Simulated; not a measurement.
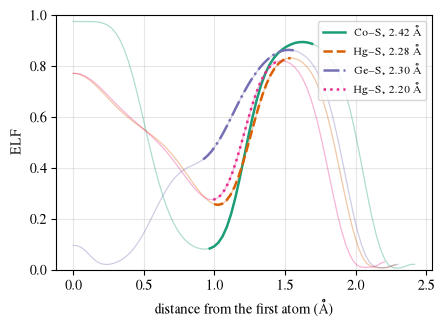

CoHg2GeS4 (cell charge −1, with a compensating background). Electron localisation function along straight lines between neighbouring atoms. Thin, pale parts lie inside the atomic spheres.

Space group P1; a generated structure, not necessarily the stable one; computed pressure about 16 GPa in this cell; site moments Co: +1.8 μB in one cell of 8 atoms (parallel moments, as they must be, since the calculation's own cell holds one magnetic site); spin-polarised.

All numbers below come from DFT, PAW plane waves, r2SCAN.

In a PAW calculation such maps are meaningful between the atoms, not at the nuclei.

```
Co S Hg Ge
1.0
     0.00730    5.52680    0.03183
    -5.56752   -0.00730    0.06260
     2.71822   -2.72828    5.45749
Co S Hg Ge
1 4 2 1
Direct
  0.98863 0.99202 0.99868
  0.37202 0.86339 0.25823
  0.61302 0.61894 0.74501
  0.86779 0.40283 0.27981
  0.10185 0.12549 0.73590
  0.76136 0.25174 0.51117
  0.25238 0.76311 0.51846
  0.50264 0.51805 0.00363
```

What can be read from the curves?

Co–S (2.42 Å): the ELF peaks at about 0.90 in the valence shell of S, 0.8 Å from its nucleus, and is about 0.45 at the midpoint.
Hg–S (2.28 Å): the ELF peaks at about 0.85 in the valence shell of S, 0.7 Å from its nucleus, and is about 0.30 at the midpoint.
Ge–S (2.30 Å): the ELF peaks at about 0.85 in the valence shell of S, 0.8 Å from its nucleus, and is about 0.65 at the midpoint.
Hg–S (2.20 Å): the ELF peaks at about 0.80 in the valence shell of S, 0.7 Å from its nucleus, and is about 0.35 at the midpoint.

Cost: the run behind this (8 atoms in its input) took 7.1 min of wall time on one thread (processor not recorded). The program was a development build.
